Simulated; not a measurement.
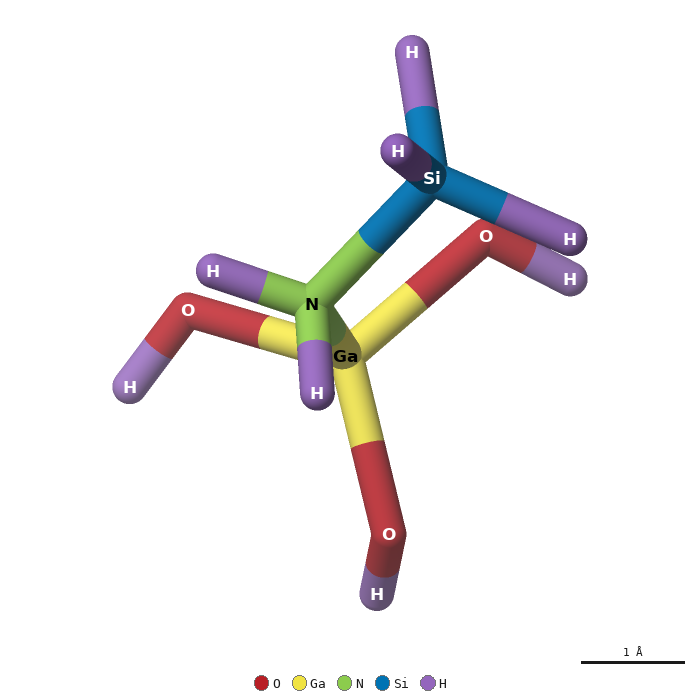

The picture shows the input geometry.

The calculation was set up as follows.

```yaml
crystal:
  periodic: [false, false, false]
  atoms:
    - {symbol: O, position_ang: [-2.549274, -0.166497, -0.055306]}
    - {symbol: Ga, position_ang: [-0.946996, 0.286871, 0.641948]}
    - {symbol: O, position_ang: [-0.085323, -1.036303, 1.538024]}
    - {symbol: O, position_ang: [-0.603969, 2.002333, 1.122790]}
    - {symbol: N, position_ang: [0.313308, 0.214863, -1.009896]}
    - {symbol: Si, position_ang: [1.634699, -0.980377, -0.779011]}
    - {symbol: H, position_ang: [-3.121651, 0.588207, -0.200442]}
    - {symbol: H, position_ang: [0.280567, -0.745589, 2.374637]}
    - {symbol: H, position_ang: [-1.281072, 2.431638, 1.645932]}
    - {symbol: H, position_ang: [0.655586, 1.165176, -1.125736]}
    - {symbol: H, position_ang: [-0.270919, 0.002843, -1.813692]}
    - {symbol: H, position_ang: [1.034044, -2.320047, -0.660844]}
    - {symbol: H, position_ang: [2.458840, -0.544779, 0.363345]}
    - {symbol: H, position_ang: [2.469158, -0.927441, -2.012850]}
basis:
  gaussian: {orbitals: "6-31G*"}
hamiltonian: {xc: {name: PBE}, dispersion: d4}
md: {timestep: 0.5 fs, n_steps: 20, ensemble: nvt_langevin, temperature: 700, initial_velocities: maxwell_boltzmann, friction: 0.01, seed: 654}
```

Command:

```sh
dft run in.yaml --threads 4 --pin off --events-out ev --progress --plain --max-ram 11315MiB
```

Result (its end):

```
mean field -67990.79392695 eV, -2498.6155910001 hartree, gradient 2.0e-5 eV, S^2 0.000000; 1 other end points of the search recorded, 0 dependent functions left out
the calculation of the forces begins
reference -67990.79399009 eV, -2498.6155933203 hartree; 42, 42 occupied and 88, 88 virtual orbitals, 1551 factors
md step    20: t =    10.00 fs  T =   409.5 K  F+E_penalty+E_count = -67991.14171528 eV  E_kin = 0.741043 eV  (30 SCF iters, 3 dispersion substeps)
Total energy: -67991.14177841 eV, -2498.6283743056 hartree
Atom 0 at    -2.551270    -0.162465    -0.072997 Å, force    -0.218250     0.479905     0.011775 eV/Å
Atom 1 at    -0.951582     0.268616     0.652621 Å, force     0.257936    -0.096994    -1.067534 eV/Å
Atom 2 at    -0.151700    -1.017097     1.606286 Å, force     1.234751     0.397469     1.531160 eV/Å
Atom 3 at    -0.570552     1.965529     1.185325 Å, force     2.004929    -0.673712    -0.973273 eV/Å
Atom 4 at     0.367084     0.244826    -1.142222 Å, force    -0.195187    -0.185138     1.617953 eV/Å
Atom 5 at     1.633018    -0.980664    -0.752362 Å, force     0.391801     0.228089    -2.291511 eV/Å
Atom 6 at    -2.815402     0.781382    -0.124001 Å, force    -0.863610    -0.074136    -0.463515 eV/Å
Atom 7 at     0.241099    -0.422534     2.329325 Å, force    -0.275783    -1.120803    -0.721736 eV/Å
Atom 8 at    -1.334117     2.352114     1.554108 Å, force    -1.979618     1.141674     1.087886 eV/Å
Atom 9 at     0.689204     1.202659    -1.161731 Å, force     0.163934     0.664270    -0.246063 eV/Å
Atom 10 at    -0.174679     0.023559    -1.968236 Å, force    -0.306805    -0.026045    -0.424679 eV/Å
Atom 11 at     0.877843    -2.204297    -0.613115 Å, force    -0.183078    -0.839754     0.213660 eV/Å
Atom 12 at     2.528845    -0.543926     0.306941 Å, force     0.296751     0.227780     0.532003 eV/Å
Atom 13 at     2.428884    -1.037931    -2.136759 Å, force    -0.327772    -0.122605     1.193874 eV/Å
Dipole moment:     0.333300     0.527326    -0.346236 e Å
```

Self-consistency was reached.

Cost: the run behind this (14 atoms in its input) needed 41 s (wall time) on 4 threads of Intel Xeon Platinum 8375C. The host was shared with other jobs. The program was a development build.
